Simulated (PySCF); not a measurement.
# Frequency calculation, with input and output: WH$_{5}$ (charge −1)

The run: frequency calculation of WH$_{5}$, charge −1, multiplicity 3. Method and program: UKS-based PBE0, W def2-TZVPD with ECP60, H def2-TZVPD; non-relativistic Hamiltonian with a scalar-relativistic core potential; density fitting (PySCF 2.14.0).

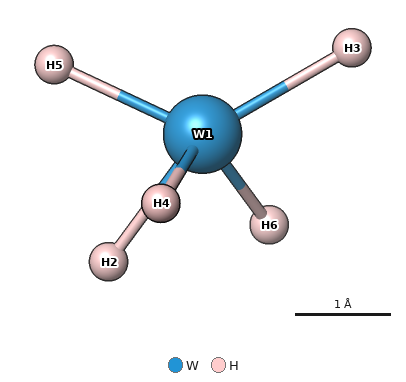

**Figure 1.** The input geometry (ball-and-stick view, seen at a tilt; atoms are numbered from 1 in the order of the input). Sticks mark near contacts. Bond lengths as drawn: H–W 1.72 to 1.83 Å.

## The input
```python
from pyscf import gto, scf, dft
mol = gto.M(atom='''
W      0.001978     0.003417    -0.008229
H     -0.212606    -0.366581     1.675903
H     -0.300465    -0.521888    -1.737856
H      1.598457     0.233499     0.645072
H     -0.597157     1.501503     0.643893
H     -0.848280    -1.468590     0.270327''',
    basis={'W': 'def2-TZVPD', 'H': 'def2-TZVPD'},
    ecp={'W': 'def2-TZVPD'},
    charge=-1, spin=2)
mf = dft.UKS(mol, xc='PBE0')
mf.grids.atom_grid = (75, 302)
aux = {'W': 'def2-universal-JKFIT', 'H': 'def2-universal-JKFIT'}
mf = mf.density_fit(auxbasis=aux)
mf.conv_tol = 1e-09
mf.diis_space = 10
mf.max_cycle = 60
mf.verbose = 4
mf.kernel()
```

The script is an equivalent of the set-up of the self-consistent field. The run itself was carried out by a driver, which started from the orbitals of the step before it where there was one and computed the further properties.

Launch command:
```bash
OMP_NUM_THREADS=2 python axn.py task.json out
```

## The program's output
```
init E= -69.9920120507991
  alpha nocc = 11  HOMO = -0.00650673040765026  LUMO = 0.128432828953544
  beta  nocc = 9  HOMO = -0.0723493672900832  LUMO = 0.117451986383999
  HOMO = -0.00650673040765  LUMO = 0.117451986384  gap/eV = 3.37309
cycle= 1 E= -69.9920120507992  delta_E= -8.53e-14  |g|= 6.83e-06  |ddm|= 1.44e-05
  alpha nocc = 11  HOMO = -0.00650426358183642  LUMO = 0.128434870759599
  beta  nocc = 9  HOMO = -0.0723489419612089  LUMO = 0.117453521783559
  HOMO = -0.00650426358184  LUMO = 0.117453521784  gap/eV = 3.37306
Extra cycle  E= -69.9920120507426  delta_E= 5.65e-11  |g|= 1.27e-05  |ddm|= 2.03e-05
converged SCF energy = -69.9920120507426  <S^2> = 2.0190437  2S+1 = 3.012669
```

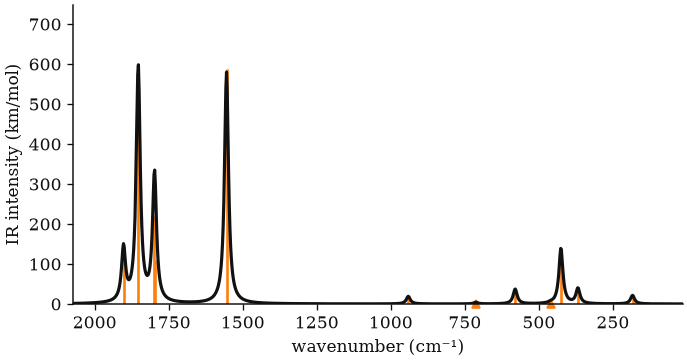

**Figure 2.** Harmonic infrared spectrum, unscaled: sticks (degenerate modes added up, dark ones marked on the axis) with a Lorentzian envelope of 16 cm⁻¹ full width, scaled to the tallest stick. 12 modes from 184 to 1903 cm⁻¹, none imaginary. The strongest line is at 1853 cm⁻¹ (598 km/mol). All modes, in cm⁻¹ (km/mol): 184 (22), 368 (39), 426 (141), 460 (1.8), 580 (38), 713 (4.1), 941 (19.3), 1555 (587), 1797 (109), 1798 (219), 1853 (598), 1903 (136).

## Summary

| quantity | value |
| --- | --- |
| outcome | converged |
| total energy | −69.992012 hartree |
| ⟨S²⟩ | 2.019 |
| zero-point energy | 0.028655 hartree |
| wavenumbers, lowest and highest | 184 and 1903 cm⁻¹ |
| hardware | 2 threads of Arm Neoverse N1, 98 GiB of memory available, shared host |
| wall time | 2.7 min (CPU time 4.8 min) |
| peak memory | 1.3 GiB |
